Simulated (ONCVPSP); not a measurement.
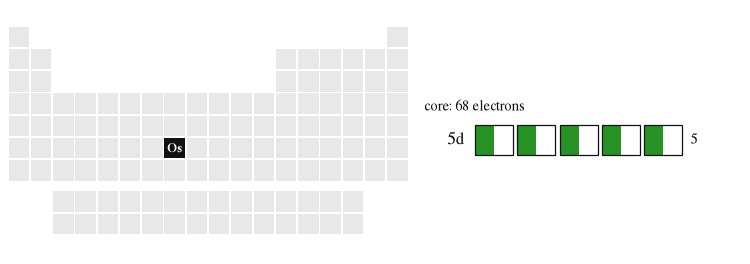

*Left, the place of osmium in the periodic table; right, the valence shells of the reference configuration: a box for each of the 2l + 1 orbitals, shaded by the share of the shell that is filled, with the electron count at the right.*

# Pseudopotential generation for Os

System: osmium (Os, Z = 76), core [Xe] 4f14, reference valence 5d5 (an ion of charge +3), valence charge 8.
Method: ONCV potential, PBE, scalar-relativistic, made with ONCVPSP 4.0.1.

## Input file
```
# ATOM AND REFERENCE CONFIGURATION
# atsym  z   nc   nv     iexc    psfile
  Os 76.00   12    1        4      upf
#
#   n    l    f
    1    0    2.00
    2    0    2.00
    2    1    6.00
    3    0    2.00
    3    1    6.00
    3    2   10.00
    4    0    2.00
    4    1    6.00
    4    2   10.00
    4    3   14.00
    5    0    2.00
    5    1    6.00
    5    2    5.00
#
# PSEUDOPOTENTIAL AND OPTIMIZATION
# lmax
    2
#
#   l,   rc,      ep,       ncon, nbas, qcut
    0    1.80    0.03    5    9    4.10
    1    1.55    0.25    3    6    4.90
    2    1.75    0.00    4    7    5.70
#
# LOCAL POTENTIAL
# lloc, lpopt,  rc(5),   dvloc0
    4    5    1.05    3.00
#
# VANDERBILT-KLEINMAN-BYLANDER PROJECTORs
# l, nproj, debl
    0    1    3.10
    1    2    1.30
    2    2    2.90
#
# MODEL CORE CHARGE
# icmod, fcfact, rcfact
    0    0.00    0.00
#
# LOG DERIVATIVE ANALYSIS
# epsh1, epsh2, depsh
   -3.00    5.00    0.02
#
# OUTPUT GRID
# rlmax, drl
    6.00    0.01
#
# TEST CONFIGURATIONS
# ncnf
    4
# nvcnf
#   n    l    f
    2
    5    2    6.00
    6    0    2.00
#
    2
    5    2    6.00
    6    0    1.00
#
    1
    5    2    6.00
#
    2
    5    2    6.00
    6    1    1.00
#
```

Launched with:
```bash
oncvpsp.x < Os.dat > Os.out
```

## The program's output (extracts)
```
ONCVPSP  (Optimized Norm-Conservinng Vanderbilt PSeudopotential)
scalar-relativistic version 4.0.1

#   n    l    f        energy (Ha)
    1    0    2.00    -2.7162156E+03
    2    0    2.00    -4.7398818E+02
    2    1    6.00    -4.1281890E+02
    3    0    2.00    -1.1117601E+02
    3    1    6.00    -9.3218601E+01
    3    2   10.00    -7.3175512E+01
    4    0    2.00    -2.4358505E+01
    4    1    6.00    -1.8469828E+01
    4    2   10.00    -1.1163104E+01
    4    3   14.00    -3.0447201E+00
    5    0    2.00    -4.4918681E+00
    5    1    6.00    -2.9870166E+00
    5    2    5.00    -1.2856611E+00

Reference configufation results
  iterations    23
  all-electron total energy (Ha)   -1.72518196D+04

Begin loop to  construct optimized pseudo wave functions
and semi-local pseudopoentials for all angular momenta

WARNING wellstate: moderately localized bound state found for n= 6 l=  0
WARNING scattering state with energy  0.05000000
WARNING will be used for the first projector

   Wellstate for l =  0  n =  8
     eigenvalue =   0.0500
     asymptotic potential =   0.5500
     half-point radius =  6.3526

Calculating optimized projector #   1

 for l=   0

    Fraction of norm inside rc  0.047247
    Optimizing pswf for qcut=   4.09 a_B^-1,  ecut=   8.37 Ha
    Residual kinetic energy error=  3.53D-04 Ha
 ERROR pspot:  first pseudo wave function has node,          program will stop
 ERROR pspot: try changing psp parameters for this l
```

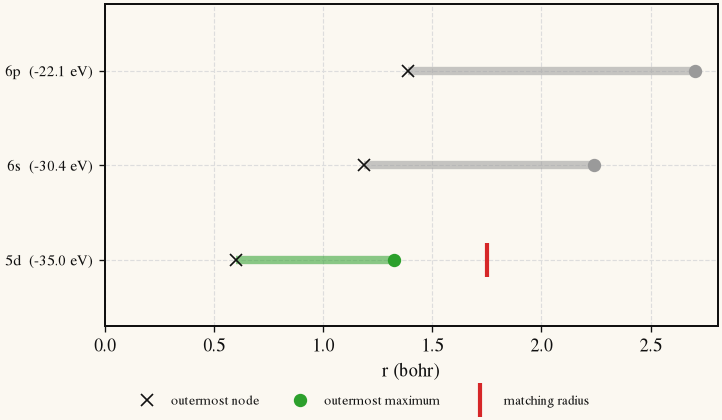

*Outer shells of the all-electron reference atom: each bar runs from the outermost node (or the nucleus) to the outermost maximum of u(r); the tick is the radius chosen for the pseudo-wave. Shells without a tick have no pseudo-wave of their own. Levels, nodes and maxima are from ld1.x, scalar-relativistic.*

- Radii against the shells: 5d: 1.75 bohr, outside the maximum.

## Outcome

| quantity | value |
| --- | --- |
| outcome | ended with an error |
| hardware | 1 CPU thread, shared host |

## Diagnosis

The generator stopped with the message “ERROR pspot: first pseudo wave function has node, program will stop”. In words: the optimised pseudo-wave of the first projector has a node, so the radial equation cannot be inverted for a potential. It was at work on the s channel when it stopped.

Cost: the ONCVPSP run behind this lasted 0.29 s of wall time on one thread (processor not recorded).
